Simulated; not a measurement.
# Sc2Al: one candidate of a structure search, part 2 of 2

Aim: relax a trial structure of Sc2Al and see where it ends.

DFT PBE, scalar-relativistic, plane waves, PAW. The steps go on from the part before.

**4. Spin check on a coarse mesh**

File input.yaml:

```yaml
crystal:
  lattice:
    - [5.108030438, -2.763e-07, 0.0]
    - [-2.5540149797, 4.4236842607, 0.0]
    - [0.0, 0.0, 23.8]
  atoms:
    - { symbol: Sc, position: [0.3333333333, 0.6666666667, 0.2941176471], spin: 1.0 }
    - { symbol: Sc, position: [0.6666666667, 0.3333333333, 0.2941176471], spin: 1.0 }
    - { symbol: Al, position: [0.0, 0.0, 0.2941176471] }
  periodic: [true, true, false]
basis:
  ecutwfc: 420
kpoints:
  mp_grid: { grid: [6, 6, 1] }
hamiltonian:
  xc: pbe
scf:
  occupations: { method: gaussian, width: 0.1 }
  lower_state_search: "off"
output:
  forces: true
  stress: true
  eigenvalues: true
  populations: true
magnetization:
  spin_polarized: true
```

Launch:

```sh
dft run input.yaml --threads 1 --pin off --max-ram 2048MiB --backend cpu --events-out ev --progress --plain --runs-dir out
```

Log, shortened:

```text
[...]
SCF converged after 25 iterations
Magnetization: 0.0000 μB (12.5000 up, 12.5000 down)
Absolute magnetization: 0.0000 μB (∫|ρ↑−ρ↓|, with the PAW one-centre terms)
Spin contamination: 0.0000 ħ² per cell (⟨S²⟩ above its minimum at these occupations)
Per-site moments (μB) at R_I (Å): [(1.4070266531106402e-5, 1.2165131337097976), (1.407026653101786e-5, 1.2165131337097976), (5.635050628542491e-7, 1.2165131337097976)]
Free energy (F): -4806.182865 eV
[...]
E sigma→0 (E₀):  -4806.170674 eV
Entropy (-TS):   -0.024381 eV (-8.127 meV/atom)
Fermi energy:    -3.783373 eV
[...]
--- Forces (eV/Å), atoms counted from 1 ---
  atom   1  Sc     0.00000000     0.00000000     0.00000000
  atom   2  Sc    -0.00000000    -0.00000000    -0.00000000
  atom   3  Al     0.00000000    -0.00000000     0.00000000
[...]
--- 2D stress c σ (N/m, compression-positive) ---
       -0.016968       0.000000       0.000000
        0.000000      -0.016968       0.000000
        0.000000       0.000000       0.000000
  P = ½ c Tr σ = -0.0170 N/m
--- Band table (eV; the first three rows and the last of 14) ---
  k-point 0 ↑: bands = ["-53.8926", "-53.7969", "-32.8039", "-32.7181", "-32.5255", "-32.5255", "-32.1838", "-32.1838", "-9.3246", "-4.8065", "-4.8065", "-4.3909", "-3.5906", "-3.2715", "-3.2715", "-2.9689", "-2.9689", "-1.9476"]
[...]
--- Löwdin populations: 3 sites ---
  site symbol       q [e]    m [muB]
     0     Sc     10.3595     0.0000
     1     Sc     10.3595     0.0000
     2     Al      4.1421    -0.0000
  spilling = 0.005553 (of n_electrons = 25.000000)
```

Run time: 28 s. Hardware: 1 thread of Arm Neoverse V1, shared host; peak memory 0.72 GiB.

By site:

```
atom  Löwdin electrons
 Sc1             10.36
 Sc2             10.36
 Al3              4.14
```

The same cell is solved with trial moments on Sc. The largest site moment that stays is 0.00 μB and the cell's total 0.00 μB. The workflow keeps spin only above 0.25 μB on a site, so the next run goes without spin.

**5. Final relaxation**

The end of the coarse run is the new start.

File input.yaml:

```yaml
crystal:
  lattice:
    - [5.108030438, -2.763e-07, 0.0]
    - [-2.5540149797, 4.4236842607, 0.0]
    - [0.0, 0.0, 23.8]
  atoms:
    - { symbol: Sc, position: [0.3333333333, 0.6666666667, 0.2941176471] }
    - { symbol: Sc, position: [0.6666666667, 0.3333333333, 0.2941176471] }
    - { symbol: Al, position: [0.0, 0.0, 0.2941176471] }
  periodic: [true, true, false]
basis:
  ecutwfc: 420
kpoints:
  mp_grid: { grid: [12, 12, 1] }
hamiltonian:
  xc: pbe
scf:
  occupations: { method: gaussian, width: 0.1 }
output:
  forces: true
  stress: true
  eigenvalues: true
  write_density: true
  write_potential: true
  elf: true
  volumetric_format: npy
relax:
  adjacent_minimum: "off"
  f_tol: 0.01
  max_steps: 80
  cell: { stress_2d_tol: 0.02 }
```

Launch:

```sh
dft run input.yaml --threads 1 --pin off --max-ram 2048MiB --backend cpu --events-out ev --progress --plain --runs-dir out
```

Log, shortened:

```text
Warning: RAYON_NUM_THREADS=1 ignored (pool sized by the plan → 1); use --threads N
[...]
[... 4 set-up lines as earlier in the session ...]
[...]
Crystal: 3 atoms, lattice volume = 537.792 Å³
Basis set: ecut = 420 eV, 10597 PW (Γ), exchange–correlation on 72×72×320 points (8 copies of the dense FFT grid, shifted against one another)
Bands: 17, of which v1, the nominal top of the filled ones, is band 13 counted from 1 (12 counted from 0)
[... 1 set-up line as earlier in the session ...]
Space group: P6/mmm (ITA 191), of the structure as read, at distance tolerance 8.1e-5 Å
k-points: 19 of 144
[...]
SCF iter   1: F=—  HF=-4806.213431 eV  |F-HF|=—  |Δ(HF+E_count)|=         —  Δρ=2.94e-3  dr2=6.59e-2  ethr=1.77e-3  ⟨swp⟩=9.6  Hψ=2217  notcnv=0
[...]
       -0.008005      -0.000000      -0.000000
        0.000000      -0.008005       0.000000
        0.000000       0.000000       0.000000
  P = ½ c Tr σ = -0.0080 N/m
--- Band table (eV; the first three rows and the last of 19) ---
  k-point 0: bands = ["-53.8994", "-53.8037", "-32.8073", "-32.7215", "-32.5331", "-32.5331", "-32.1916", "-32.1916", "-9.3309", "-4.8129", "-4.8129", "-4.3932", "-3.5922", "-3.2751", "-3.2751", "-2.9749", "-2.9749"]
[...]
--- Relaxed structure (1 steps of the walk, 1 accepted, 1 SCFs on fresh bases) ---
  F+E_penalty+E_count = -4806.20211156 eV   max|allowed force component| = 1.141e-16 eV/Å   (the final SCF, on the basis selected at the relaxed cell)
  cell:  # Å, volume = 537.7923 Å³
    - [5.108030437964116, -2.76309919434802e-7, 0.0]
    - [-2.554014979690648, 4.423684260736036, 0.0]
    - [0.0, 0.0, 23.8]
  atoms:
    - { symbol: Sc, position: [0.33333333333333326, 0.6666666666666667, 0.29411764710000005] }
    - { symbol: Sc, position: [0.6666666666666665, 0.3333333333333333, 0.29411764710000005] }
    - { symbol: Al, position: [0.0, 0.0, 0.29411764710000005] }
```

It took 29 s on 1 thread of Arm Neoverse V1, shared host; peak memory 0.65 GiB.

The steps of the relaxation:

```
step  energy from step 1 (eV/cell)  largest force component (eV/Å)  area (Å²)
   1                        0.0000                          0.0000     22.596
   2                        0.0000                          0.0000     22.596
```

Step 1 is the start. The plane-wave basis is chosen anew at step 2, where the geometry repeats and the energy can jump.

```
                                                 before            after
                                 a (Å)            5.108            5.108
                                 b (Å)            5.108            5.108
                                 γ (°)            120.0            120.0
                        area (Å²/atom)             7.53             7.53
thickness between outermost nuclei (Å)             0.00             0.00
                 shortest distance (Å)            2.949            2.949
                           layer group  p6/mmm (No. 80)  p6/mmm (No. 80)
```

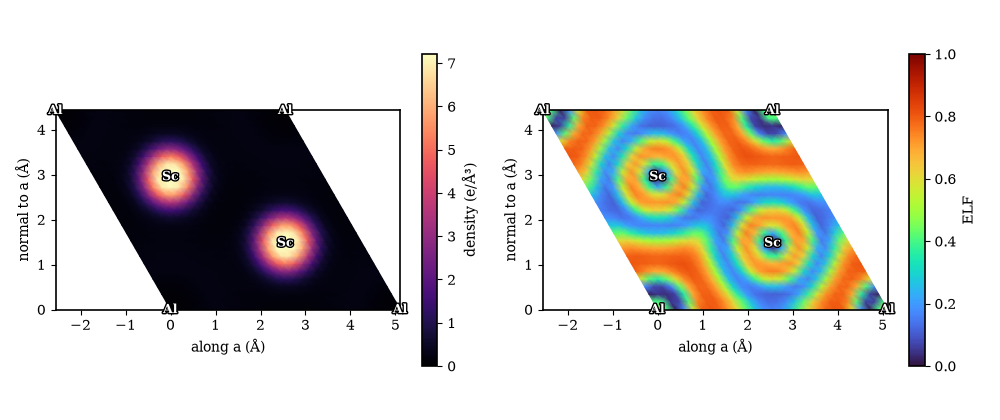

Density (left) and ELF (right) in a lattice plane of the grid's cell (edges 5.11 and 5.11 Å, at 0.294 of the third edge), which holds Sc and Al. Only atoms in the plane are labelled. Both are smooth fields of the valence electrons: close to the nuclei they are not physical.

Maxima of ELF outside the ion cores: 0.81 beside Al, off the lines to its neighbours, 1.2 Å from Al.

**6. Outcome**

This closing draws on all 2 parts. Changes of volume or cell count from the first structure of part 1.

| quantity | value |
| --- | --- |
| symmetry at the end (tolerance 0.05 Å) | layer group p6/mmm (No. 80) |
| relaxed cell | a = 5.108 Å, b = 5.108 Å, γ = 120.0° |
| area | 7.53 Å²/atom |
| thickness between outermost nuclei | 0.00 Å |
| energy over the elements | +0.98 eV/atom |
| gap on the mesh | none (metal) |

The layer group p6/mmm (No. 80) is kept, and the area per atom shrinks by 8.4 % from the first guess. The formation energy is positive, so the separate elements lie lower. No finished test with a distortion of lower symmetry is shown, so the end may be a saddle point. Other magnetic orders were not searched. The last relaxation has no spin, and with this many d or unpaired electrons a magnetic state may lie lower.
